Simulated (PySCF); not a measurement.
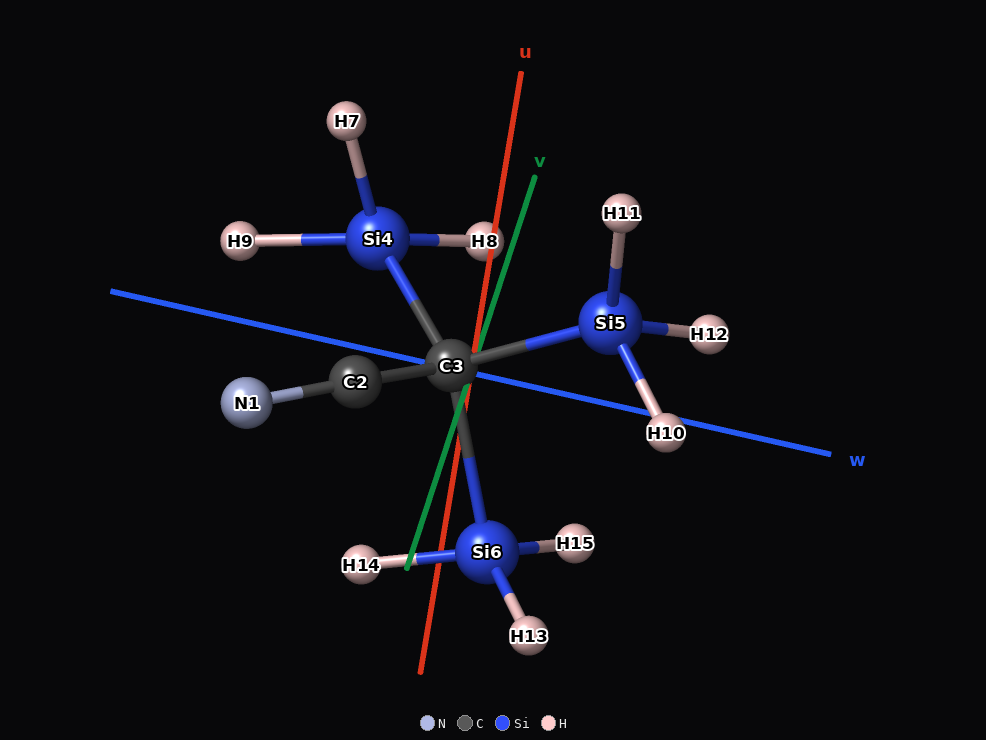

The lines u, v and w are the principal axes of the static dipole polarisability. Geometry: a distorted geometry made from a computed GFN2-xTB structure, not a minimum. Method: CAM-B3LYP/def2-SVPD (PySCF 2.14.0).

Along which axis is the molecule most polarisable, and along which least?

Most along w, least along v.

Give the three principal values.

u 117.6, v 110.6, w 127.3 bohr³; mean 118.5, anisotropy 14.5 bohr³.

Time and hardware: the TDDFT CAM-B3LYP/def2-SVPD run behind this (15 atoms in its input) took 53 s of wall time on one thread (processor not recorded).
